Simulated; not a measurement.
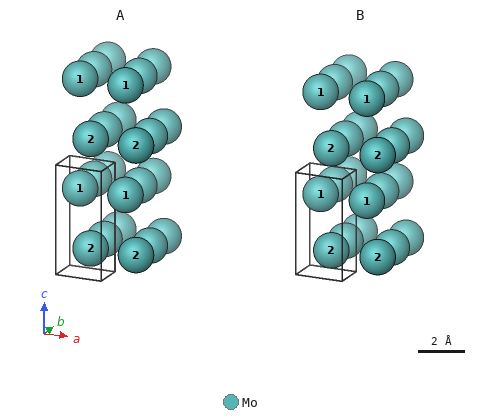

Two geometries of solid Mo (built on the hcp type) (coarse preliminary run), drawn at one scale. One is the start of a relaxation, the other its converged end. The picture is a spheres-only view of the cell of the calculation, repeated 2 × 3 × 2 with one cell outlined, seen slightly off an axis.

The calculation used an electronic-structure code, DFT PBE, scalar-relativistic, plane waves, PAW. (plane-wave cutoff 600 eV; k-point mesh 8 × 8 × 4; occupations gaussian; smearing width 0.05 eV; no spin polarisation; cell and atoms relaxed; force threshold 0.03 eV/Å; at most 60 steps)

Q: Which geometry has the lower energy?

A: Structure A is the relaxed one. Over 5 accepted moves (9 points after the start) the energy falls by 53.8 meV per atom. All forces vanish by symmetry, so only the cell relaxes. The pressure goes from 6.04 to −0.04 GPa. The line search rejected the trial steps at points 1, 5, 6 of the run. At 1 point the geometry stayed and the basis and grid were re-selected for the new cell (energy shift of less than 0.05 meV per atom at most each time). No atom moves by more than 0.005 Å relative to the cell. The volume changes by +3.1 %, with a = b 2.806 → 2.749 Å (−2.0 %), c 4.583 → 4.923 Å (+7.4 %). Some distances before and after: Mo1–Mo2 2.807 → 2.929 Å, Mo1–Mo1 2.806 → 2.749 Å. The space group stays P6_3/mmc (No. 194). The run took about 27 core-seconds on a shared host.
